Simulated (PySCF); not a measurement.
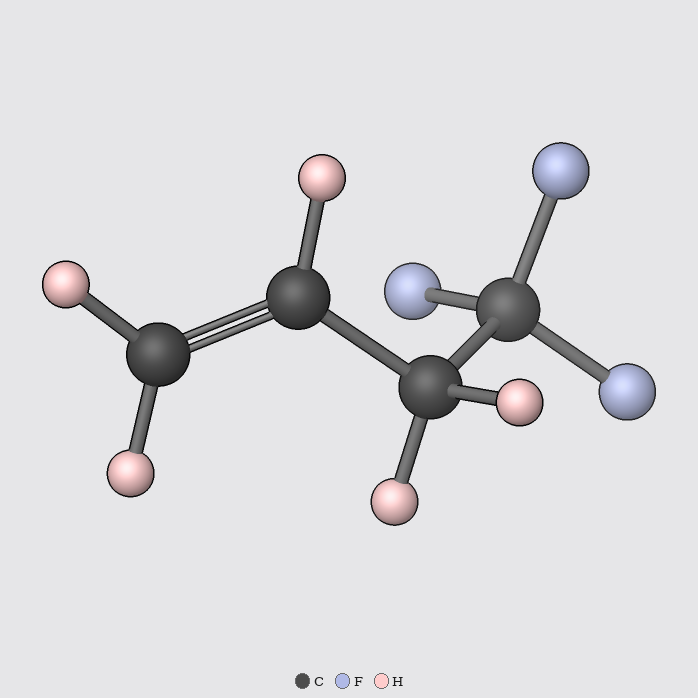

Computed geometry: PBE0-D3(BJ)/def2-SVP optimisation. No frequency run is at hand to confirm it as a minimum. Program: PySCF 2.14.0.

Tabulate HOMO energy (eV) at these levels: BHandHLYP/aug-pcX-1 (pcseg-1 on H); CAM-B3LYP/def2-SVPD; CAM-B3LYP/def2-SVPD in acetone (IEF-PCM); CAM-B3LYP/def2-SVPD in dichloromethane (IEF-PCM); PBE0/pcSseg-1 in acetone (IEF-PCM); PBE0/pcSseg-1 in dichloromethane (IEF-PCM).

```
                                           level  HOMO energy (eV)
              BHandHLYP/aug-pcX-1 (pcseg-1 on H)             −9.05
                             CAM-B3LYP/def2-SVPD             −9.43
        CAM-B3LYP/def2-SVPD in acetone (IEF-PCM)             −9.18
CAM-B3LYP/def2-SVPD in dichloromethane (IEF-PCM)             −9.19
              PBE0/pcSseg-1 in acetone (IEF-PCM)             −7.81
      PBE0/pcSseg-1 in dichloromethane (IEF-PCM)             −7.83
```

Time and hardware: 6 timed runs behind this (inputs of 12 atoms) needed 11 to 31 s of wall time each (median 24 s), on one thread of Arm Neoverse V2. The hosts were shared with other jobs, which can slow a run.
